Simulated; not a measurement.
Consider 1T-CaCl2 3 layers, AA.

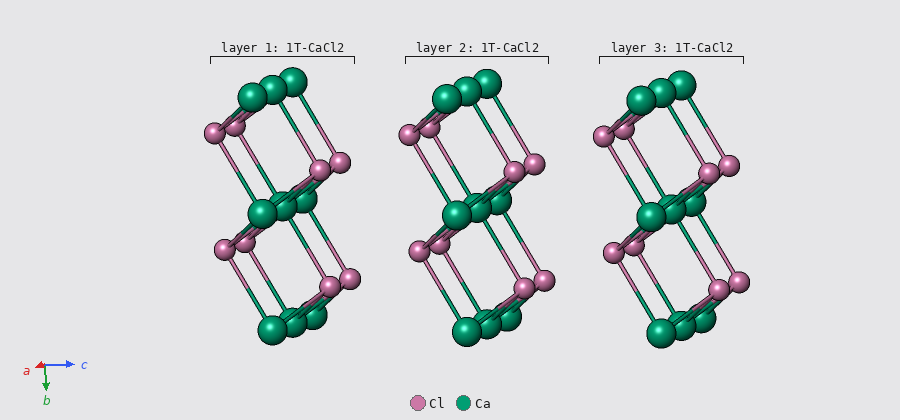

The structure (chlorine pink, calcium teal). 2×2×1 cells are drawn. Some periodic images of atoms are drawn too.

The cell holds 9 atoms: 6 Cl and 3 Ca. Its edges and angles: a = 4.074 Å, b = 4.074 Å, c = 32.343 Å, α = 90.0°, β = 90.0°, γ = 120.0°. Regions: layer 1: 1T-CaCl2, 3 atoms (2 Cl and 1 Ca); layer 2: 1T-CaCl2, 3 atoms (2 Cl and 1 Ca); layer 3: 1T-CaCl2, 3 atoms (2 Cl and 1 Ca). Vacuum lies along c.

```xyz
9
Lattice="4.0744 0.0000 0.0000 -2.0372 3.5285 0.0000 0.0000 0.0000 32.3427" Properties=species:S:1:pos:R:3
Cl    2.0372    1.1762    9.0000
Ca    0.0000    0.0000   10.4160
Cl    0.0000    2.3523   11.8237
Cl    2.0372    1.1762   14.7648
Ca    0.0000    0.0000   16.1713
Cl    0.0000    2.3523   17.5778
Cl    2.0372    1.1762   20.5189
Ca    0.0000    0.0000   21.9267
Cl    0.0000    2.3523   23.3427
```

Computed with an electronic-structure code: plane-wave DFT, PBE-D3(BJ), built-in PAW. Run with cutoff 420 eV, 12×12×1 k-mesh, smearing width 0.02585 eV, 3 layers, stack 3-layer 1T-CaCl2 (AA), PAW set soft 2. Semilocal functionals give gaps that are too small, and excitons are not included.

Predict the electronic bands.

The 72 valence electrons fill 36 bands exactly, which allows a gap. The path shows an indirect gap of 5.40 eV (valence top between Γ and M, conduction bottom at M). The least direct gap is 5.78 eV.

The electronic bands at the labelled points (eV, zero at the Fermi level of the run, which the smearing sets inside the gap):

| point | band 33 | band 34 | band 35 | band 36 | band 37 | band 38 | band 39 | band 40 |
| --- | --- | --- | --- | --- | --- | --- | --- | --- |
| Γ | -3.04 | -3.04 | -3.04 | -2.71 | 3.07 | 3.31 | 3.49 | 3.49 |
| M | -3.41 | -3.40 | -3.25 | -3.12 | 2.69 | 2.81 | 2.92 | 4.31 |
| K | -3.40 | -3.40 | -3.27 | -3.27 | 3.58 | 3.76 | 3.94 | 3.94 |
| Γ | -3.04 | -3.04 | -3.04 | -2.71 | 3.07 | 3.31 | 3.49 | 3.49 |

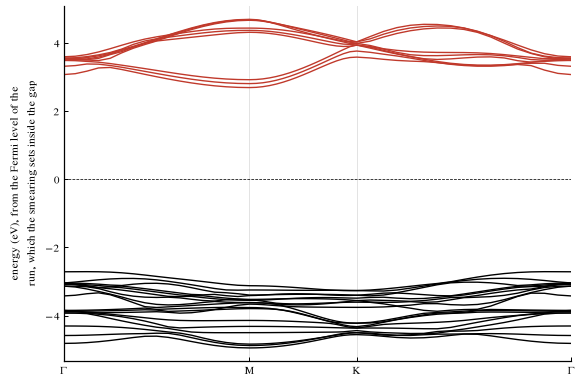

Electronic bands along the path; lines of filled and empty bands in two colours.

Measured cost of this study's runs, whether or not they are used above (PBE-D3(BJ), CaCl2, 9 atoms, k-mesh 12×12×1, cutoff 420 eV), all on 4 threads of Arm Neoverse N1, shared host:

| run | runs | wall time |
| --- | --- | --- |
| cell relaxation | 1 | 3.2 min |
| SCF, bands and DOS | 1 | 48 s |
| SCF and bands | 4 | 47 to 49 s each |

[Logs are printed without paths, hosts, clocks, repeated set-up lines and the standing remarks that a program may print on its own settings, such as how far it seeks lower states.]

[Hosts, paths, dates, database ids (printed as entryN), source tags and the programs' standing remarks are cut or masked in the printed files.]

[Maps of the electrostatic potential energy from the program leave out the sawtooth potential of an applied field or a dipole correction, so their vacuum need not be flat; planar profiles and work functions include it.]
